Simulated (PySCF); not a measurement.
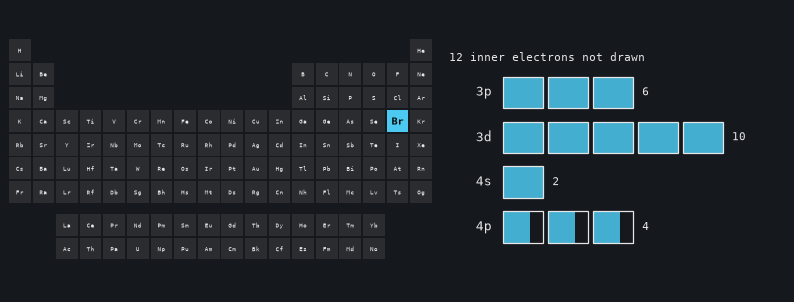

Fig. 1: Left, the place of bromine in the periodic table; right, the outer shells of the nominal configuration: a box for each of the 2l + 1 orbitals, shaded by the share of the shell that is filled, with the electron count at the right.

Atomic calculation for Br⁺

Br⁺, configuration 1s2 2s2 2p6 3s2 3p6 3d10 4s2 4p4, multiplicity 3. Level asked for: unrestricted TPSS, x2c-SVPall, spin-free X2C-1e, Gaussian nucleus (PySCF).

### Input file
```python
from pyscf import gto, scf, dft, mp, cc
import basis_set_exchange as bse
mol = gto.M(atom="Br 0 0 0", charge=1, spin=2, symmetry="D2h",
            basis=gto.basis.parse(bse.get_basis("x2c-SVPall", elements=["Br"], fmt="nwchem", header=False)),
            nucmod="G")
mf = dft.UKS(mol, xc="TPSS").sfx2c1e()
mf.irrep_nelec = {'Ag': (6, 6), 'B1g': (1, 1), 'B2g': (1, 1), 'B3g': (1, 1), 'B1u': (3, 2), 'B2u': (3, 3), 'B3u': (3, 2)}
mf.kernel()
```

The script is an equivalent of what the driver set up; the driver computed the properties (radii, ⟨L²⟩, response) afterwards. It also set what the script leaves out: max_cycle = 2, guess = 1e. It held the occupations shell by shell, which the script's counts by irreducible representation don't always enforce.

Hardware: 1 thread of Arm Neoverse N1, 40 GiB of memory available, shared host.

The run was one of a batch that the task file lists, launched with:
```bash
OMP_NUM_THREADS=1 python <driver script> TASK.json OUT
```

### The program's output (extracts)
```
damping factor = 0
level_shift factor = 0
DIIS = <class 'pyscf.scf.diis.CDIIS'>
diis_start_cycle = 1
diis_space = 10
diis_damp = 0
SCF conv_tol = 1e-09
SCF conv_tol_grad = None
number electrons alpha = 18  beta = 16
irrep_nelec {'Ag': (6, 6), 'B1g': (1, 1), 'B2g': (1, 1), 'B3g': (1, 1), 'B1u': (3, 2), 'B2u': (3, 3), 'B3u': (3, 2)}
XC functionals = TPSS
    J. Tao, J. P. Perdew, V. N. Staroverov, and G. E. Scuseria.,  Phys. Rev. Lett. 91, 146401 (2003)
    J. P. Perdew, J. Tao, V. N. Staroverov, and G. E. Scuseria.,  J. Chem. Phys. 120, 6898 (2004)
    J. Tao, J. P. Perdew, V. N. Staroverov, and G. E. Scuseria.,  Phys. Rev. Lett. 91, 146401 (2003)
    J. P. Perdew, J. Tao, V. N. Staroverov, and G. E. Scuseria.,  J. Chem. Phys. 120, 6898 (2004)
alpha HOMO (B2u) = -0.21033622797461  LUMO (Ag) = 0.441282345634614

WARN: HOMO -0.186591506598367 >= LUMO -0.228962561073078

cycle= 1 E= -2582.09691087623  delta_E= 1.01  |g|= 14.2  |ddm|= 7.55
alpha HOMO (B2u) = -1.84096164211109  LUMO (Ag) = -1.00033962034865

WARN: HOMO -1.82241358261479 >= LUMO -1.83292729377802

cycle= 2 E= -2599.35478328437  delta_E= -17.3  |g|= 5.57  |ddm|= 7.37
SCF not converged.
SCF energy = -2599.35478328437 after 2 cycles  <S^2> = 2.0001665  2S+1 = 3.000111
```

### What the run reported

```tsv
quantity	value
outcome	not converged
total energy	−2599.3548 hartree
⟨S²⟩	2.000
⟨L²⟩	2.00
SCF iterations	2
```

### Diagnosis

One thing in this input was made wrong on purpose: too few SCF iterations. The run did not meet its convergence test in 2 iterations, so its last values are not results.

Run time: the PySCF run behind this lasted 0.5 s of wall time on one thread of Arm Neoverse N1. The machine was shared, so the time is rough. Work shared with other runs, such as the integrals, isn't counted.
